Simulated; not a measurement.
# Single-point calculation, with input and output: RbLuS$_{2}$

RbLuS$_{2}$ (R-3m, 4 atoms in the cell), computed with DFT PBEsol, spin-orbit coupling, plane waves, PAW.

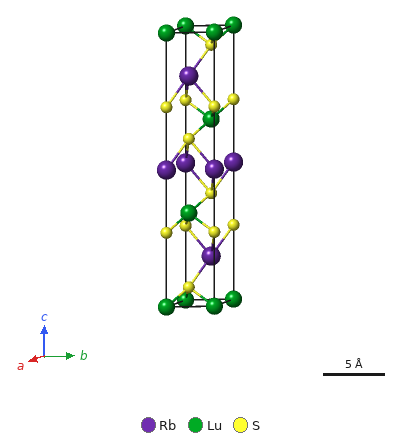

The structure as given in the input (ball-and-stick view of the cell 3 times as large as that of the calculation, set on its symmetry axes, seen slightly off an axis).

Results in brief:

- outcome: converged
- space group (tolerance 0.01 Å): R-3m (166)
- electrons treated: 46
- free energy: −19622.9350 eV
- Fermi energy: 8.139 eV
- gap on the k-point mesh: 2.13 eV
- net moment of the cell: 0.00 μB
- integrated absolute moment: 0.00 μB
- pressure: −1.81 GPa
- largest force (length of the vector): 0.014 eV/Å
- hardware: 8 threads of Arm Neoverse V2, 24 GiB of memory available, shared host
- wall time: 19 s (CPU time 2.4 min)
- peak memory: 1.3 GiB

Input:
```yaml
crystal:
  lattice:
    - [1.9916308308, 1.1498685964, 7.6422695964]
    - [-1.9916308308, 1.1498685964, 7.6422695964]
    - [0.0, -2.2997371924, 7.6422695965]
  atoms:
    - { symbol: Rb, position: [0.5, 0.5, 0.5] }
    - { symbol: Lu, position: [0.0, 0.0, 0.0] }
    - { symbol: S, position: [0.2707601624, 0.2707601624, 0.2707601624] }
    - { symbol: S, position: [0.7292398376, 0.7292398376, 0.7292398376] }
basis:
  ecutwfc: 420
  ecutrho_ratio: 4
kpoints:
  mp_grid: { grid: [8, 8, 8] }
hamiltonian:
  xc: pbesol
scf:
  occupations: { method: gaussian, width: 0.05 }
output:
  forces: true
  stress: true
  eigenvalues: true
  populations: true
  hubbard: { sites: [{ species: Lu, l: f }] }
  eigenstates:
    kpoints:
      - [0.0, 0.0, 0.0]
      - [0.003803735, -0.003803735, 0.0]
      - [-0.003803735, 0.003803735, 0.0]
      - [0.002196087, 0.002196087, -0.004392175]
      - [-0.002196087, -0.002196087, 0.004392175]
      - [0.01459566, 0.01459566, 0.01459566]
      - [-0.01459566, -0.01459566, -0.01459566]
      - [0.004242515, -0.001136778, -0.003105736]
      - [-0.004242515, 0.001136778, 0.003105736]
      - [0.013010337, 0.007631043, 0.01032069]
      - [-0.013010337, -0.007631043, -0.01032069]
      - [0.011873558, 0.011873558, 0.007214954]
      - [-0.011873558, -0.011873558, -0.007214954]
      - [0.011890807, 0.007498632, 0.005890985]
      - [-0.011890807, -0.007498632, -0.005890985]
      - [0.0, -0.5, -0.5]
      - [0.003803735, -0.503803735, -0.5]
      - [-0.003803735, -0.496196265, -0.5]
      - [0.002196087, -0.497803913, -0.504392175]
      - [-0.002196087, -0.502196087, -0.495607825]
      - [0.01459566, -0.48540434, -0.48540434]
      - [-0.01459566, -0.51459566, -0.51459566]
      - [0.004242515, -0.501136778, -0.503105736]
      - [-0.004242515, -0.498863222, -0.496894264]
      - [0.013010337, -0.492368957, -0.48967931]
      - [-0.013010337, -0.507631043, -0.51032069]
      - [0.011873558, -0.488126442, -0.492785046]
      - [-0.011873558, -0.511873558, -0.507214954]
      - [0.011890807, -0.492501368, -0.494109015]
      - [-0.011890807, -0.507498632, -0.505890985]
    de_dk: true
    e_range: [-1.662894472047, 1.664184250243]
magnetization:
  noncollinear: true
  spin_orbit: true
```

Run as:
```bash
dft run input.yaml --threads 8 --pin off --max-ram 15360MiB --backend cpu --events-out ev --progress --plain --runs-dir out
```

Output:
```
basis.fft_grid_basis auto: the FFT boxes are laid along the combinations [[1, 0, -1], [0, 1, -1], [0, 0, 1]] of the cell's own vectors, 3.983, 3.983 and 7.981 Å long. The dense box has 27×27×54 points. Along the cell's own vectors, as sized, it would have 54×54×54, 4.00 times as many. Of the 12 symmetry operations that the crystal satisfies within crystal.symmetry.tolerance (time reversal apart; of a slab, those that keep its plane) the dense box along the cell's own vectors carries 12, and the one as laid loses 8 of those. basis.fft_grid_basis: typed keeps the cell's own vectors: state it where this run's energies or levels are differenced outside the engine with another run's, or held beside a run that keeps those vectors.
Lu: projections on atomic orbitals take those of the free atom [Kr 4d10] 4f14 5s2 5p6 5d1 6s2, of charge +0.00 (hamiltonian.pseudopotentials.projection_atoms); the dataset's partial waves leave at most 6.8e-7 of an orbital's norm unspanned inside its sphere
Engine: dft, aarch64-unknown-linux-gnu
Pseudopotentials: kind: paw_fr
Pseudopotential: Rb, paw_fr, valence charge 9, recommended cutoff 420 eV (normal), Rb.paw#standard-fr
Pseudopotential: Lu, paw_fr, valence charge 25, recommended cutoff 420 eV (normal), Lu.paw#standard-fr
Pseudopotential: S, paw_fr, valence charge 6, recommended cutoff 420 eV (normal), S.paw#standard-fr
Functional definition: PBEsol
  exchange = pbesol_x
  correlation = pbesol_c
non-collinear run that drives no moment, with spin-orbit: no starting moment large enough to seed its density (crystal.atoms[].spin), no starting occupations that ask for one, no magnetisation constraint and no magnetic field, so the semilocal B_xc is pinned to zero
Crystal: 4 atoms, lattice volume = 105.010 Å³
Basis set: ecut = 420 eV, 2065 PW (Γ), FFT grids on a1−a3, a2−a3, a3, exchange–correlation on 54×54×108 points (8 copies of the dense FFT grid, shifted against one another)
Bands: 56, of which v1, the nominal top of the filled ones, is band 46 counted from 1 (45 counted from 0)
Symmetry: 12 space group operations + 12 with time reversal
Magnetic group: BNS 166.98 (UNI 1328), of the structure as read, at distance tolerance 4.7e-5 Å
k-points: 65 of 512
Projection manifold: j_resolved (fully-relativistic pseudo-atomic orbitals)
Non-local potential: Rb, projectors of the file, l = 0: 3, l = 1: 4, l = 2: 4
Non-local potential: Lu, projectors of the file, l = 0: 3, l = 1: 4, l = 2: 4, l = 3: 6
Non-local potential: S, projectors of the file, l = 0: 2, l = 1: 4, l = 2: 4
PAW form: soft (Blöchl's): semilocal exchange-correlation on the pseudo side does not see the compensation charge
PAW frozen core: Rb, regenerated for the run's functional, and the local potential with it (the file was generated under x = pbe(κ = 0.804, μ = 0.2195149727645171), c = pbe(β = 0.06672455060314922))
PAW frozen core: Lu, regenerated for the run's functional, and the local potential with it (the file was generated under x = pbe(κ = 0.804, μ = 0.2195149727645171), c = pbe(β = 0.06672455060314922))
PAW frozen core: S, regenerated for the run's functional, and the local potential with it (the file was generated under x = pbe(κ = 0.804, μ = 0.2195149727645171), c = pbe(β = 0.06672455060314922))
PAW one-centre angular grid: Rb, 110 points (default); XC on 64 Gauss nodes
PAW one-centre angular grid: Lu, 590 points (default); XC on 64 Gauss nodes
PAW one-centre angular grid: S, 110 points (default); XC on 64 Gauss nodes
Initial density: superposition of atomic densities (chi_scale 0.1, normalization cell, long waves kept (reshape's long-wave potential 0.10 eV rms))
Initial wavefunctions: pseudopotential atomic-orbital guess
Functional: x = pbesol(κ = 0.804, μ = 0.12345679012345678), c = pbesol(β = 0.046)
SCF iter   1: F=—  HF=-19623.245256 eV  |F-HF|=—  |Δ(HF+E_count)|=         —  Δρ=3.20e-2  dr2=1.03e0  dr2_m=0.00e0 (ungated)  ethr=3.10e-3  |M|=0.00e0 ∫|m|=0.00e0 μB  |m|>n=0.0e0 m-floor=0.0e0 τ_xc=0.0e0  β_m=0.30  ⟨swp⟩=9.2  Hψ=9967  notcnv=0  defer=12
preconditioner: auto → Resta (q_TF=auto, 2.378 Å⁻¹)  ε∞=5.7  [insulator: Δε(μ)=1.838 eV  Ē_g=10.020 eV  σ=0.050 eV  W_gap=1.00  n_scr=28 (ndim 8)  ℏωp=21.7 eV  f_vac=0.000  D(μ)=0.00/eV (n_scr^D=0)  ε∞_Penn≈5.7]
spin=Noncollinear: Resta preconditioning applied to the charge; magnetization (m_x, m_y, m_z) channels mix plain (no charge-response kernel on spin).
SCF iter   2: F=—  HF=-19623.051209 eV  |F-HF|=—  |Δ(HF+E_count)|=   1.94e-1  Δρ=2.14e-2  dr2=4.95e-1  dr2_m=0.00e0 (ungated)  ethr=2.25e-3  |M|=0.00e0 ∫|m|=0.00e0 μB  |m|>n=0.0e0 m-floor=0.0e0 τ_xc=0.0e0  β_m=0.52  ⟨swp⟩=3.1  Hψ=3357  notcnv=0  defer=242
SCF iter   3: F=—  HF=-19622.947799 eV  |F-HF|=—  |Δ(HF+E_count)|=   1.03e-1  Δρ=8.70e-3  dr2=8.86e-2  dr2_m=0.00e0 (ungated)  ethr=1.08e-3  |M|=0.00e0 ∫|m|=0.00e0 μB  |m|>n=0.0e0 m-floor=0.0e0 τ_xc=0.0e0  β_m=0.47  ⟨swp⟩=3.0  Hψ=3479  notcnv=0  defer=246
SCF iter   4: F=—  HF=-19622.926831 eV  |F-HF|=—  |Δ(HF+E_count)|=   2.10e-2  Δρ=4.51e-3  dr2=1.99e-2  dr2_m=0.00e0 (ungated)  ethr=1.93e-4  |M|=0.00e0 ∫|m|=0.00e0 μB  |m|>n=0.0e0 m-floor=0.0e0 τ_xc=0.0e0  β_m=0.73  ⟨swp⟩=4.0  Hψ=4021  notcnv=0  defer=246
SCF iter   5: F=—  HF=-19622.936583 eV  |F-HF|=—  |Δ(HF+E_count)|=   9.75e-3  Δρ=3.18e-3  dr2=9.09e-3  dr2_m=0.00e0 (ungated)  ethr=4.33e-5  |M|=0.00e0 ∫|m|=0.00e0 μB  |m|>n=0.0e0 m-floor=0.0e0 τ_xc=0.0e0  β_m=0.66  ⟨swp⟩=2.8  Hψ=3941  notcnv=0  defer=240
SCF iter   6: F=—  HF=-19622.934543 eV  |F-HF|=—  |Δ(HF+E_count)|=   2.04e-3  Δρ=6.90e-4  dr2=4.44e-4  dr2_m=0.00e0 (ungated)  ethr=1.98e-5  |M|=0.00e0 ∫|m|=0.00e0 μB  |m|>n=0.0e0 m-floor=0.0e0 τ_xc=0.0e0  β_m=0.83  ⟨swp⟩=2.3  Hψ=3150  notcnv=0  defer=240
SCF iter   7: F=—  HF=-19622.934846 eV  |F-HF|=—  |Δ(HF+E_count)|=   3.02e-4  Δρ=1.62e-4  dr2=2.80e-5  dr2_m=0.00e0 (ungated)  ethr=9.66e-7  |M|=0.00e0 ∫|m|=0.00e0 μB  |m|>n=0.0e0 m-floor=0.0e0 τ_xc=0.0e0  β_m=0.91  ⟨swp⟩=2.6  Hψ=3202  notcnv=0  defer=240
SCF iter   8: F=—  HF=-19622.934874 eV  |F-HF|=—  |Δ(HF+E_count)|=   2.83e-5  Δρ=3.23e-5  dr2=1.76e-6  dr2_m=0.00e0 (ungated)  ethr=6.08e-8  |M|=0.00e0 ∫|m|=0.00e0 μB  |m|>n=0.0e0 m-floor=0.0e0 τ_xc=0.0e0  β_m=0.96  ⟨swp⟩=2.0  Hψ=3114  notcnv=0  defer=240
SCF iter   9: F=—  HF=-19622.934977 eV  |F-HF|=—  |Δ(HF+E_count)|=   1.03e-4  Δρ=1.87e-5  dr2=4.17e-7  dr2_m=0.00e0 (ungated)  ethr=3.83e-9  |M|=0.00e0 ∫|m|=0.00e0 μB  |m|>n=0.0e0 m-floor=0.0e0 τ_xc=0.0e0  β_m=0.98  ⟨swp⟩=2.0  Hψ=3198  notcnv=0  defer=240
SCF iter  10: F=—  HF=-19622.934977 eV  |F-HF|=—  |Δ(HF+E_count)|=   1.03e-7  Δρ=3.82e-6  dr2=2.53e-8  dr2_m=0.00e0 (ungated)  ethr=9.07e-10  |M|=0.00e0 ∫|m|=0.00e0 μB  |m|>n=0.0e0 m-floor=0.0e0 τ_xc=0.0e0  β_m=0.99  ⟨swp⟩=2.0  Hψ=3058  notcnv=0  defer=240
SCF iter  11: F=—  HF=-19622.934977 eV  |F-HF|=—  |Δ(HF+E_count)|=   1.08e-8  Δρ=1.51e-6  dr2=3.81e-9  dr2_m=0.00e0 (ungated)  ethr=5.50e-11  |M|=0.00e0 ∫|m|=0.00e0 μB  |m|>n=0.0e0 m-floor=0.0e0 τ_xc=0.0e0  β_m=0.99  ⟨swp⟩=2.3  Hψ=3537  notcnv=0  defer=240
SCF iter  12: F=—  HF=-19622.934977 eV  |F-HF|=—  |Δ(HF+E_count)|=  8.59e-10  Δρ=3.73e-7  dr2=2.92e-10  dr2_m=0.00e0 (ungated)  ethr=8.28e-12  |M|=0.00e0 ∫|m|=0.00e0 μB  |m|>n=0.0e0 m-floor=0.0e0 τ_xc=0.0e0  β_m=1.00  ⟨swp⟩=2.0  Hψ=3085  notcnv=0  defer=240
SCF iter  13: F=—  HF=-19622.934977 eV  |F-HF|=—  |Δ(HF+E_count)|=  3.64e-11  Δρ=1.29e-7  dr2=2.52e-11  dr2_m=0.00e0 (ungated)  ethr=1.00e-12  |M|=0.00e0 ∫|m|=0.00e0 μB  |m|>n=0.0e0 m-floor=0.0e0 τ_xc=0.0e0  β_m=1.00  ⟨swp⟩=2.2  Hψ=3035  notcnv=0  defer=240
SCF iter  14: F=-19622.934977 eV  HF=-19622.934977 eV  |F-HF|=0.00e0  |Δ(HF+E_count)|=  7.28e-12  Δρ=5.22e-8  dr2=3.59e-12  dr2_m=0.00e0 (ungated)  ethr=1.00e-12  |M|=0.00e0 ∫|m|=0.00e0 μB  |m|>n=0.0e0 m-floor=0.0e0 τ_xc=0.0e0  ⟨swp⟩=17.7  Hψ=14675  notcnv=0
SCF 1 converged in 14 iterations: F = -19622.934977 eV  dr2 = 3.59e-12
  greatest PAW one-centre occupation: 0.998 electrons in one spin orbital (limit 2), on the Lu atom at site 1 (counted from 0), in its partial waves of l = 0
```

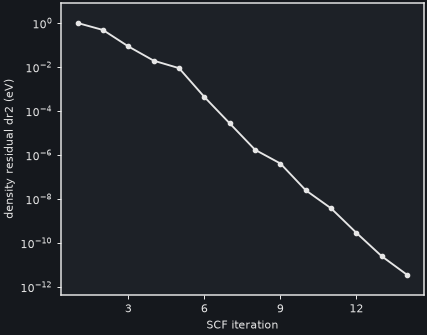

Convergence of the self-consistent field: density residual dr2 against the SCF iteration. The residual falls at every step.

```
NSCF: frozen V_eff on 30 k-points
SCF converged after 14 iterations
Magnetization: |M| = 0.0000 μB,  M = (+0.0000, +0.0000, +0.0000) μB
Absolute magnetization: 0.0000 μB (∫|m|)
  site 0: m = (+0.0000, +0.0000, +0.0000) μB, |m| = 0.0000 μB  (R = 1.37 Å)
  site 1: m = (+0.0000, +0.0000, +0.0000) μB, |m| = 0.0000 μB  (R = 1.12 Å)
  site 2: m = (+0.0000, +0.0000, +0.0000) μB, |m| = 0.0000 μB  (R = 1.12 Å)
  site 3: m = (+0.0000, +0.0000, +0.0000) μB, |m| = 0.0000 μB  (R = 1.12 Å)
Free energy (F): -19622.934977 eV
Harris-Foulkes:  -19622.934977 eV  (|F-HF|=0.00e0)
Internal energy: -19622.934977 eV  (E = F + TS)
E sigma→0 (E₀):  -19622.934977 eV
Fermi energy:    8.139140 eV
--- Per-component energies (eV) ---
  E_band       = -170.738372
  E_kinetic    = 826.498031
  E_local      = -9875.789350  (includes V_loc(G=0)·N_el)
  E_nonlocal   = 812.462762
  E_hartree    = 4167.463437
  E_xc         = -539.778724
  E_vxc        = -570.984433  (∫ρ·V_xc dr)
  E_paw        = -11009.801064  (= ΣΔE_a)
  E_vpaw       = 302.147825  (= ΣTr[D̂ρ^β])
  E_aug_tail   = 0.000024  (compensation charges beyond the density's cutoff)
  E_ewald      = -4005.435131
  E_core_change = 1.445038  (= ΣΔE_core)
  E_smearing   = -0.000000  (= −TS)
  E_closure    = -0.000000  (closes the sum)
  Σ components = -19622.934977   (vs F -19622.934977, Δ=0.00e0)
--- Forces (eV/Å), atoms counted from 1 ---
  atom   1  Rb     0.00000000     0.00000000    -0.00000000
  atom   2  Lu     0.00000000     0.00000000     0.00000000
  atom   3  S      0.00000000     0.00000000     0.01356846
  atom   4  S      0.00000000    -0.00000000    -0.01356846
  max |Σ_I F_I| component: 5.20e-18 eV/Å
--- Stress (GPa, compression-positive) ---
       -1.833279       0.000000       0.000000
        0.000000      -1.833279       0.000000
        0.000000       0.000000      -1.757724
  P = ⅓ Tr σ = -1.8081 GPa (-18.081 kbar)
--- Band table (eV; the first three rows and the last of 65) ---
  k-point 0: bands = ["-47.8402", "-47.8402", "-23.5568", "-23.5568", "-19.0228", "-19.0228", "-16.7330", "-16.7330", "-16.6434", "-16.6434", "-4.7071", "-4.7071", "-4.3170", "-4.3170", "-3.3445", "-3.3445", "-2.6312", "-2.6312", "-2.3822", "-2.3822", "2.5462", "2.5462", "2.5624", "2.5624", "2.5739", "2.5739", "3.7423", "3.7423", "4.0128", "4.0128", "4.0685", "4.0685", "4.0779", "4.0779", "4.0938", "4.0938", "5.2582", "5.2582", "5.2692", "5.2692", "6.7376", "6.7376", "6.9829", "6.9829", "7.0762", "7.0762", "10.0080", "10.0080", "10.5486", "10.5486", "10.6631", "10.6631", "10.7412", "10.7412", "12.4072", "12.4072"]
  k-point 1: bands = ["-47.8398", "-47.8398", "-23.5597", "-23.5597", "-19.0139", "-19.0139", "-16.7348", "-16.7348", "-16.6581", "-16.6581", "-4.6188", "-4.6188", "-4.2697", "-4.2697", "-3.3919", "-3.3919", "-2.6897", "-2.6897", "-2.4378", "-2.4378", "2.5468", "2.5468", "2.5606", "2.5606", "2.5734", "2.5734", "3.8908", "3.8908", "4.0171", "4.0171", "4.0729", "4.0729", "4.0866", "4.0866", "4.1046", "4.1046", "5.0824", "5.0824", "5.3229", "5.3229", "6.3063", "6.3063", "6.7478", "6.7478", "6.8407", "6.8407", "10.3660", "10.3660", "10.4643", "10.4643", "10.9977", "10.9977", "11.2571", "11.2571", "12.1155", "12.1155"]
  k-point 2: bands = ["-47.8389", "-47.8389", "-23.5669", "-23.5669", "-18.9923", "-18.9923", "-16.7451", "-16.7451", "-16.6871", "-16.6871", "-4.4064", "-4.4064", "-4.1747", "-4.1747", "-3.4841", "-3.4841", "-2.8113", "-2.8113", "-2.5561", "-2.5561", "2.5500", "2.5500", "2.5581", "2.5581", "2.5734", "2.5734", "3.9635", "3.9635", "4.0284", "4.0284", "4.0764", "4.0764", "4.0838", "4.0838", "4.3086", "4.3086", "4.7627", "4.7627", "5.3343", "5.3343", "5.4515", "5.4515", "6.4233", "6.4233", "6.6227", "6.6227", "10.0462", "10.0462", "11.1265", "11.1265", "11.6779", "11.6779", "11.8749", "11.8749", "12.4705", "12.4705"]
  k-point 64: bands = ["-47.8402", "-47.8402", "-23.5568", "-23.5568", "-19.0229", "-19.0229", "-16.7328", "-16.7328", "-16.6434", "-16.6434", "-4.9575", "-4.9575", "-3.7788", "-3.7788", "-3.4707", "-3.4707", "-2.6313", "-2.6313", "-2.5962", "-2.5962", "2.5459", "2.5459", "2.5570", "2.5570", "2.5725", "2.5725", "3.9979", "3.9979", "4.0680", "4.0680", "4.0685", "4.0685", "4.0920", "4.0920", "4.2121", "4.2121", "5.2951", "5.2951", "5.3065", "5.3065", "5.9252", "5.9252", "6.8887", "6.8887", "6.9839", "6.9839", "10.6045", "10.6045", "10.7301", "10.7301", "10.8102", "10.8102", "10.8922", "10.8922", "12.2028", "12.2028"]
--- Löwdin populations: 4 sites ---
  site symbol       q [e]
     0     Rb      8.2459
     1     Lu     24.4163
     2      S      6.5929
     3      S      6.5929
  spilling = 0.003303 (of n_electrons = 46.000000)
--- Occupation matrices: 1 shell (Löwdin-built; ε = 2.00e-2, provisional) ---
  Lu1 f_4F: site group D3d (-3m)
  Lu1 f_4F spinor Tr n = 13.9933  λ = 0.999 0.999 0.999 0.999 0.999 0.999 1.000 1.000 1.000 1.000 1.000 1.000 1.000 1.000  [14× z3 0.14 (T1u 0.43) E1/2u(0.71)]
  Tr n, λ and their labels are of the run-group-symmetrised matrices; stabiliser: 24 of 24 elements of G0×{1,Θ} (closed), max defect 4.5e-15 at τ = 4.2e-3
```

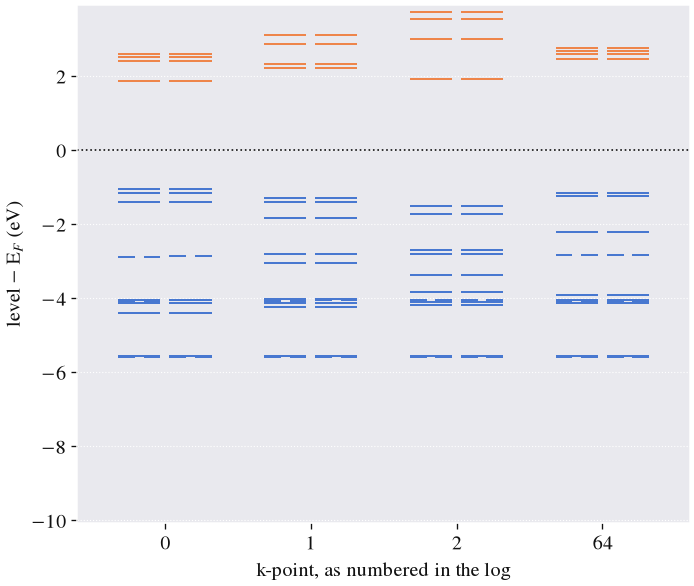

Kohn–Sham levels near the Fermi level (dotted) at the few k-points that the log prints; levels within 0.02 eV of each other stand side by side. Among these points the highest filled and lowest empty levels are 2.93 eV apart; the gap on the full mesh, 2.13 eV, has an edge at a point that isn't printed.
